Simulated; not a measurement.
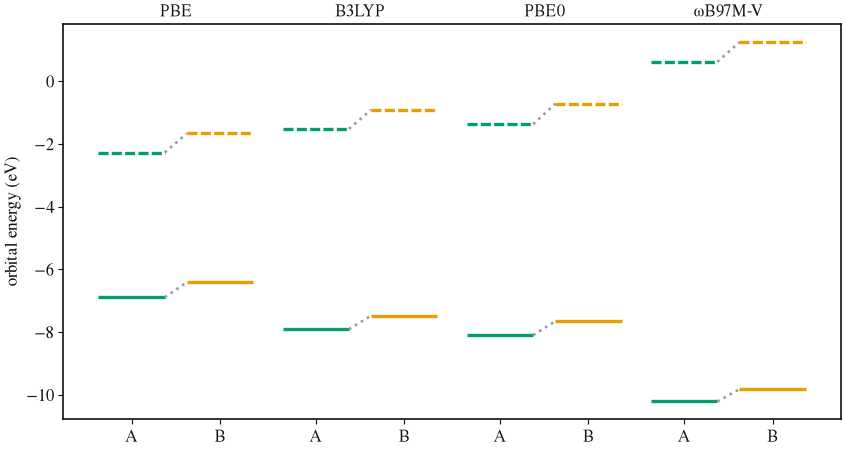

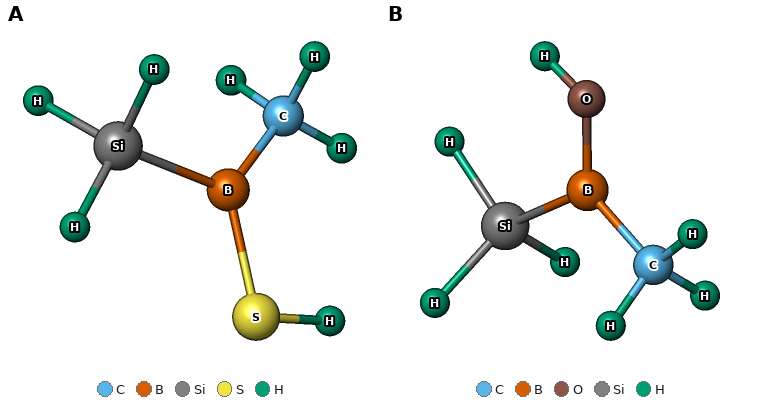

One change: A, CH₇BSSi (SMILES CB([SiH3])S), becomes B, CH₇BOSi (SMILES CB(O)[SiH3]). SH on B is replaced by OH. HOMO (solid) and LUMO (dashed) computed in def2-TZVPP at PBE0-D4/def2-TZVP geometries, both minima by their frequencies, gas phase. Empty levels above zero depend strongly on the basis.

What does the change do to HOMO and LUMO?

Answer. PBE: the HOMO rises by 0.48 eV, the LUMO rises by 0.61 eV, and the separation goes from 4.62 to 4.75 eV. B3LYP: the HOMO rises by 0.43 eV, the LUMO rises by 0.61 eV, and the separation goes from 6.39 to 6.57 eV. PBE0: the HOMO rises by 0.44 eV, the LUMO rises by 0.65 eV, and the separation goes from 6.73 to 6.95 eV. ωB97M-V: the HOMO rises by 0.39 eV, the LUMO rises by 0.63 eV, and the separation goes from 10.83 to 11.07 eV.

Do the functionals agree on the effect?

Answer. They agree on the direction for both levels; the HOMO shift lies between 0.39 and 0.48 eV and the LUMO shift between 0.61 and 0.65 eV, while the separations themselves differ by up to 6.3 eV between functionals.
